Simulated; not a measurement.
**TaO₂ (slab): density, localisation and related maps**

Input

```
crystal:
  lattice:
    - [3.028, 0.0, 0.0]
    - [-1.514, 2.6223249227, 0.0]
    - [0.0, 0.0, 32.0]
  atoms:
    - { symbol: Ta, position: [0.0, 0.0, 0.5] }
    - { symbol: O, position: [0.3333333333, 0.6666666667, 0.5344375] }
    - { symbol: O, position: [0.6666666667, 0.3333333333, 0.4655625] }
  periodic: [true, true, false]
basis:
  ecutwfc: 420
kpoints:
  mp_grid: { grid: [15, 15, 1] }
hamiltonian:
  xc: pbe
  pseudopotentials: { kind: paw, paw: { folder: soft_1 } }
  dispersion: d3bj
scf:
  occupations: { method: gaussian, width: 0.1 }
output:
  forces: true
  stress: true
  eigenvalues: true
  write_density: true
  write_potential: true
  elf: true
  volumetric_format: npy
```

Command:

```sh
dft run input.yaml --threads 1 --pin off --max-ram 3072MiB --backend cpu --events-out ev --progress --plain --runs-dir out
```

A point of a scan over the structure, not its minimum; not relaxed (largest force 0.5 eV/Å); computed without spin polarisation; PAW files of the earlier set (soft_1).

All numbers below come from an electronic-structure code, DFT PBE+D3(BJ), scalar-relativistic, plane waves, PAW.

In a PAW calculation such maps are meaningful between the atoms, not at the nuclei.

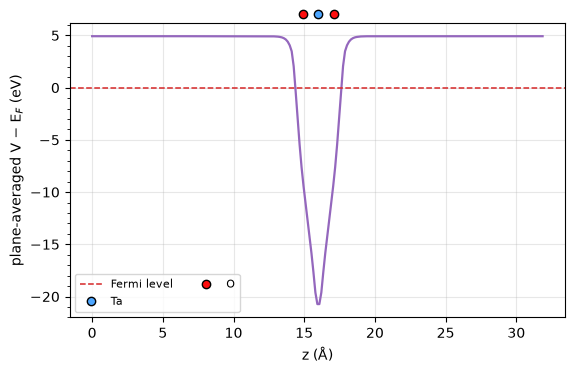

Figure 1. Plane average of the electrostatic potential energy of an electron across the slab. Circles mark the heights of the atoms.

Question: What is the work function?

Answer: The potential is flat in the vacuum, 4.93 eV above the Fermi level; this is the work function, the same on both faces.

Question: How thick is the slab, and how wide the vacuum?

Answer: The outermost nuclei are 2.2 Å apart, in 3 atomic planes; the vacuum between periodic images is 29.8 Å wide.

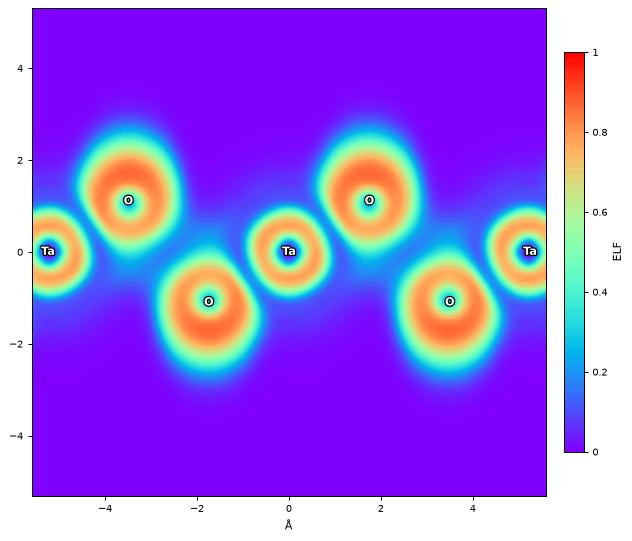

Figure 2. Electron localisation function on the (110) plane of the calculation cell, a cut from vacuum to vacuum.

Question: Read the bonding off the picture.

Answer:
- Atoms in the plane: Ta and O.
- Ta–O (2.07 Å): the ELF peaks at about 0.80 in the valence shell of O, 0.6 Å from its nucleus, and drops to about 0.20 between the two atoms; no localised pair shows between them.
- The features right at Ta lie inside the PAW spheres, where the map follows smoothed inner orbitals and isn't to be read closely.

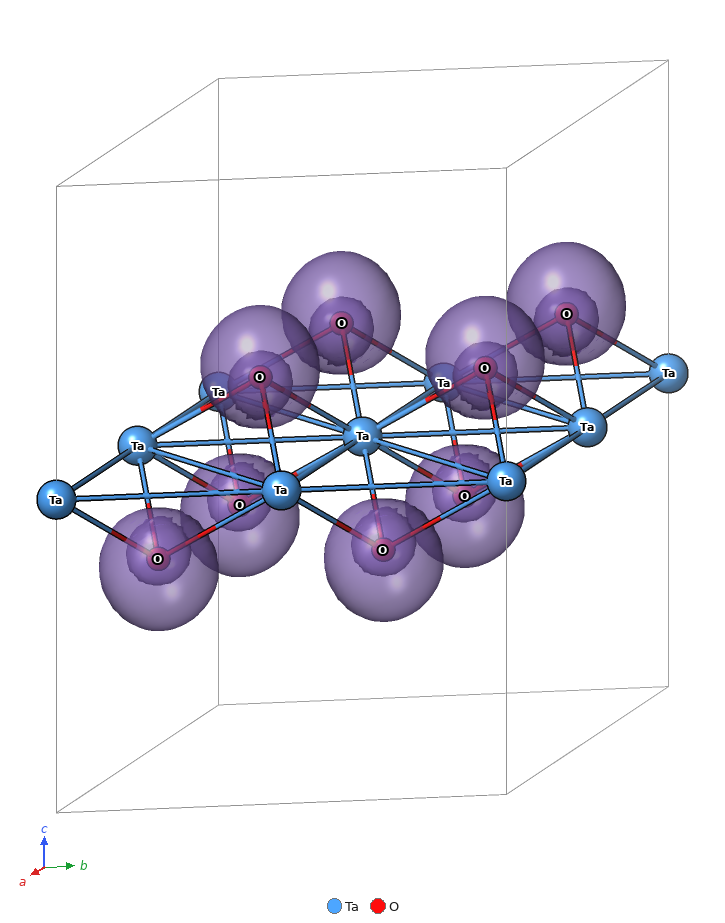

Figure 3. Isosurface of the ELF at 0.75 (purple), seen slightly off an axis. Core shells and regions of very low density are left out. Sticks mark near contacts.

Question: Describe the localisation domains.

Answer: The ELF exceeds this value in two regions wrapped around O (the valence shell of each), counted in one cell of 3 atoms. Counts are for one cell; the picture repeats the cell along the surface. Profiles from the grid: Ta–Ta (3.03 Å): the ELF is about 0.15 at the midpoint; no localised pair shows between them.

Question: Does the calculation give a band gap?

Answer: It is metallic or semimetallic at this level of theory: no gap opens.

Timing: the PBE+D3(BJ) single point behind this (3 atoms in its input) took 7.8 s of wall time on one thread of Intel Xeon Platinum 8488C (Sapphire Rapids), with a peak memory of 0.55 GiB. The host was shared with other jobs. The program was a development build.
